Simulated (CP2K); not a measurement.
# GeH2SOF2 (SMILES [OH][Ge]([F])([F])[SH]): PM3

What is the vertical electron affinity of GeH2SOF2 at PM3? 

Program for the calculation: CP2K 2026.2.

1 further run of the same task is left out (set aside as unsound or not needed).

## (1) The structure to begin with

GeH2SOF2: 7 atoms, total charge 0, spin state singlet. SMILES: `[OH][Ge]([F])([F])[SH]`. The shape comes from GFN2-xTB, which is rough for such elements, and wasn't checked as a minimum. This is one conformer, not always the lowest.

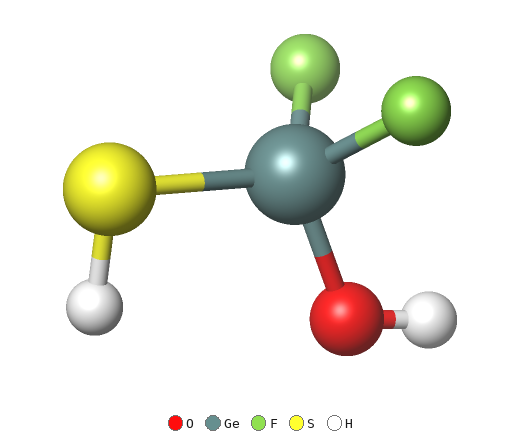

The structure, seen from a chosen angle (oxygen red, germanium teal, fluorine green, sulfur yellow, hydrogen white).

## (2) Energy and forces at PM3

qs.inp

```
&FORCE_EVAL
   METHOD Quickstep
   &DFT
      CHARGE 0
      MULTIPLICITY 1
      &QS
         METHOD PM3
         EPS_DEFAULT 1.0E-10
         &SE
            &COULOMB
               CUTOFF [angstrom] 50
               RC_RANGE [angstrom] 0
            &END
            &EXCHANGE
               CUTOFF [angstrom] 50
               RC_RANGE [angstrom] 0
            &END
         &END
      &END
      &POISSON
         PERIODIC NONE
         POISSON_SOLVER ANALYTIC
      &END
      &SCF
         SCF_GUESS ATOMIC
         EPS_SCF 1.0E-07
         MAX_SCF 150
         ADDED_MOS 8
         &DIAGONALIZATION
            ALGORITHM STANDARD
         &END
         &MIXING
            METHOD DIRECT_P_MIXING
            ALPHA 0.4
         &END
      &END
      &PRINT
         &MOMENTS
            PERIODIC F
            REFERENCE COM
            MAX_MOMENT 1
         &END
         &MO ON
            ENERGIES T
            OCCUPATION_NUMBERS T
            NDIGITS 6
            &EACH
               QS_SCF 0
            &END
            ADD_LAST NUMERIC
         &END
         &HIRSHFELD OFF
         &END
      &END
   &END
   &SUBSYS
      &CELL
         ABC [angstrom] 10.8 11.8 10.6
         PERIODIC NONE
      &END
      &COORD
         O      4.451015     5.992255     6.068195
         Ge     5.775035     5.381975     5.154545
         F      6.810045     4.516765     6.257485
         F      5.165015     4.010855     4.259565
         S      6.731075     6.942665     3.976225
         H      3.989955     5.361855     6.623775
         H      5.735175     7.789145     4.234755
      &END
   &END
   &PRINT
      &FORCES ON
      &END
   &END
&END

&GLOBAL
   PROJECT_NAME qs
   RUN_TYPE ENERGY_FORCE
   PRINT_LEVEL MEDIUM
&END
```

The run is started by

```sh
OMP_NUM_THREADS=1 cp2k.psmp -i qs.inp > qs.out 2>&1
```

The program printed:

```text
CP2K| version string:                                       CP2K version 2026.2
[...]
 GLOBAL| Method name                                                        CP2K
[...]
 GLOBAL| Run type                                                   ENERGY_FORCE
[...]
 *** WARNING in qs_environment.F:2210 :: More added MOs requested than     ***
 *** available. The full set of unoccupied MOs will be used. Use           ***
 *** 'ADDED_MOS -1' to always use all available MOs and to get rid of this ***
[...]
                             - Atoms:                                          7
[...]
                             - Spherical basis functions:                     22
[...]
 Number of electrons:                                                         32
[...]
     1 P_Mix/Diag. 0.40E+00    0.0     0.69737761       -50.3503309951 -5.04E+01
[...]
    18 DIIS/Diag.  0.21E-07    0.0     0.00000003       -54.4779954466 -7.82E-14
  *** SCF run converged in    18 steps ***
  Core-core repulsion energy [eV]:                           2013.78844764038058
  Core Hamiltonian energy [eV]:                             -2522.93024135935229
  Two-electron integral energy [eV]:                        -1946.55970423058761
  Electronic energy [eV]:                                   -3496.21009347464587
  Total energy [eV]:                                        -1482.42164583426529
  Atomic reference energy [eV]:                              1473.49272088356406
  Heat of formation [kcal/mol]:                              -205.90591722697229
[...]
 SE_DIPOLE| Moment [Debye]          1.35707197      -1.53535959      -0.46768571
 SE_DIPOLE| Derivative [a.u.]       0.00000000       0.00000000       0.00000000
 ENERGY| Total FORCE_EVAL ( QS ) energy [hartree]            -54.477995446640676
 FORCES| Atomic forces [hartree/bohr]
 FORCES|   Atom     x               y               z               |f|
 FORCES|      1 -4.49350636E-02  6.91151317E-03  3.47043404E-02   5.71954561E-02
 FORCES|      2  3.31277310E-02 -5.17888578E-02 -1.46689376E-02   6.32037189E-02
 FORCES|      3 -4.79246551E-03  6.06494104E-03 -6.16349000E-03   9.88634637E-03
 FORCES|      4  3.85351621E-03  9.86347180E-03  4.82523300E-03   1.16370330E-02
 FORCES|      5  4.22962953E-03  1.63281031E-02 -9.04420203E-03   1.91388168E-02
 FORCES|      6  4.46234597E-03  1.06038163E-02 -6.63959861E-03   1.32829861E-02
 FORCES|      7  4.05430644E-03  2.01701242E-03 -3.01334522E-03   5.43930044E-03
 FORCES| Sum     6.52256027E-16 -3.05311332E-16  8.04911693E-16
 FORCES| Total atomic force                                       1.08006285E-15
[...]
```

Wall time 1.2 s (1 thread of Intel Xeon Platinum 8259CL at 2.50GHz (Skylake/Cascade Lake), shared host); peak memory 0.19 GiB.

## (3) The doublet anion

molecule.inp

```
&GLOBAL
 PROJECT_NAME molecule
 RUN_TYPE ENERGY_FORCE
 PRINT_LEVEL MEDIUM
&END

&FORCE_EVAL
 METHOD Quickstep
 &DFT
  CHARGE -1
  MULTIPLICITY 2
  LSD T
  ! Quickstep
  &QS
   METHOD PM3
   EPS_DEFAULT 1.0E-10
   &SE
    &COULOMB
     CUTOFF [angstrom] 50
     RC_RANGE [angstrom] 0
    &END
    &EXCHANGE
     CUTOFF [angstrom] 50
     RC_RANGE [angstrom] 0
    &END
   &END
  &END
  ! cluster boundary conditions
  &POISSON
   PERIODIC NONE
   POISSON_SOLVER ANALYTIC
  &END
  &SCF
   SCF_GUESS ATOMIC
   EPS_SCF 1.0E-07
   MAX_SCF 150
   ADDED_MOS 8
   &DIAGONALIZATION
    ALGORITHM STANDARD
   &END
   &MIXING
    METHOD DIRECT_P_MIXING
    ALPHA 0.4
   &END
  &END
  &PRINT
   &MOMENTS
    PERIODIC F
    REFERENCE COM
    MAX_MOMENT 1
   &END
   &MO ON
    ENERGIES T
    OCCUPATION_NUMBERS T
    NDIGITS 6
    &EACH
     QS_SCF 0
    &END
    ADD_LAST NUMERIC
   &END
   &HIRSHFELD OFF
   &END
  &END
 &END
 ! atoms, cell and kinds
 &SUBSYS
  &CELL
   ABC [angstrom] 10.8 11.8 10.6
   PERIODIC NONE
  &END
  &COORD
   O      4.451015     5.992255     6.068195
   Ge     5.775035     5.381975     5.154545
   F      6.810045     4.516765     6.257485
   F      5.165015     4.010855     4.259565
   S      6.731075     6.942665     3.976225
   H      3.989955     5.361855     6.623775
   H      5.735175     7.789145     4.234755
  &END
 &END
 ! extra output
 &PRINT
  &FORCES ON
  &END
 &END
&END
```

The run is started by

```sh
OMP_NUM_THREADS=1 cp2k.psmp -i molecule.inp -o molecule.out
```

The program printed:

```text
CP2K| version string:                                       CP2K version 2026.2
[...]
 GLOBAL| Method name                                                        CP2K
[...]
 GLOBAL| Run type                                                   ENERGY_FORCE
[...]
 *** WARNING in qs_environment.F:2191 :: More ADDED_MOs requested for beta ***
 *** spin than available.                                                  ***
 *** WARNING in qs_environment.F:2210 :: More added MOs requested than     ***
 *** available. The full set of unoccupied MOs will be used. Use           ***
 *** 'ADDED_MOS -1' to always use all available MOs and to get rid of this ***
[...]
                             - Atoms:                                          7
[...]
                             - Spherical basis functions:                     22
[...]
 Number of electrons:                                                         17
[...]
     1 P_Mix/Diag. 0.40E+00    0.0     0.35074022       -50.7132395481 -5.07E+01
[...]
    28 DIIS/Diag.  0.75E-07    0.0     0.00000005       -54.5734230121 -9.95E-14
  *** SCF run converged in    28 steps ***
  Core-core repulsion energy [eV]:                           2013.78844764038058
  Core Hamiltonian energy [eV]:                             -2565.17601213984153
  Two-electron integral energy [eV]:                        -1867.26159490041096
  Electronic energy [eV]:                                   -3498.80680959004667
  Total energy [eV]:                                        -1485.01836194966631
  Atomic reference energy [eV]:                              1473.49272088356406
  Heat of formation [kcal/mol]:                              -265.78761815645549
[...]
 SE_DIPOLE| Moment [Debye]          2.62748455       1.07282381      -2.20485600
 SE_DIPOLE| Derivative [a.u.]       0.00000000       0.00000000       0.00000000
 ENERGY| Total FORCE_EVAL ( QS ) energy [hartree]            -54.573423012143778
 FORCES| Atomic forces [hartree/bohr]
 FORCES|   Atom     x               y               z               |f|
 FORCES|      1 -5.04440175E-02  1.04233917E-02  3.82415943E-02   6.41534530E-02
 FORCES|      2  3.24589443E-02 -3.19712557E-02 -1.93066280E-02   4.94822205E-02
 FORCES|      3  3.30240337E-03 -1.34765784E-03  3.13327711E-03   4.74757571E-03
 FORCES|      4 -1.62092925E-03 -1.78675827E-03 -1.82763390E-03   3.02657602E-03
 FORCES|      5  4.26104654E-03  1.43097802E-02 -8.09666417E-03   1.69847667E-02
 FORCES|      6  8.40095348E-03  8.78641831E-03 -9.45947054E-03   1.54032058E-02
 FORCES|      7  3.64159902E-03  1.58608152E-03 -2.68447482E-03   4.79409043E-03
 FORCES| Sum    -6.93889390E-16  1.11022302E-16  2.77555756E-16
 FORCES| Total atomic force                                       7.55543272E-16
[...]
```

Run time: 1.2 s. Hardware: 1 thread of Intel Xeon Platinum 8259CL at 2.50GHz (Skylake/Cascade Lake), shared host; peak memory 0.19 GiB.

## (4) What came out

At PM3:

| quantity | value |
| --- | --- |
| singlet GeH2SOF2: total energy | -54.47800 Eh |
| singlet GeH2SOF2: dipole moment | 2.10 D |
| singlet GeH2SOF2: HOMO energy | -10.25 eV |
| singlet GeH2SOF2: LUMO energy | -2.36 eV |
| singlet GeH2SOF2: HOMO–LUMO gap | 7.89 eV |
| singlet GeH2SOF2: heat of formation at this unrelaxed shape | -205.9 kcal/mol |
| singlet GeH2SOF2: largest force on an atom | 3.250 eV/Å |
| doublet anion: total energy | -54.57342 Eh |
| doublet anion: HOMO energy (highest over α and β) | -2.83 eV |
| doublet anion: LUMO energy (lowest over α and β) | 4.96 eV |
| doublet anion: heat of formation at this unrelaxed shape | -265.8 kcal/mol |
| doublet anion: largest force on an atom | 3.299 eV/Å |
| vertical electron affinity (to the doublet anion) | 2.597 eV |

In words: At fixed nuclei the extra electron is bound by 2.60 eV (60 kcal/mol). The largest force (singlet GeH2SOF2) is 3.25 eV/Å: the shape isn't a stationary point for this species at this level. A minimal valence basis can't be trusted even for the sign of an electron affinity.
